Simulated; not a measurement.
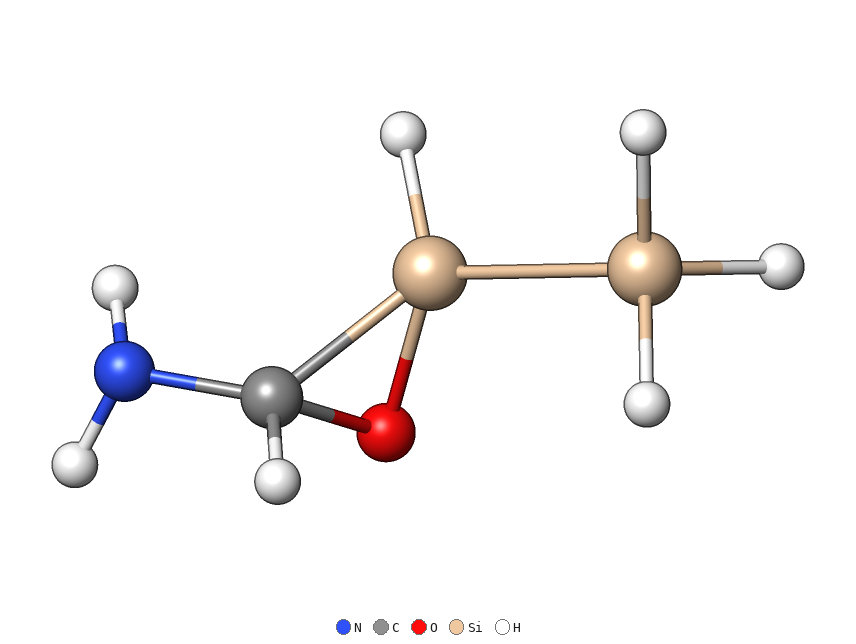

Harmonic vibrations computed with RKS PBE0-D4/def2-TZVP at a stationary point of the same level.

Q: Minimum or transition state?

A: A minimum: no imaginary frequency, and the lowest mode lies at 84 cm⁻¹.

Q: How many vibrational modes are there, and where do they lie?

A: 30 modes: 84, 102, 131, 249, 355, 418, 433, 505, 526, 547, 680, 737, 755, 799, 873, 932, 933, 981, 1032, 1222, 1251, 1399, 1665, 2198, 2218, 2227, 2238, 3131, 3526, 3625 cm⁻¹.

Run time: the PBE0-D4/def2-TZVP vibrational analysis behind this (12 atoms in its input) needed 3.1 min of wall time on 4 threads of Arm Neoverse V1. The host was shared, and the program was a development build.
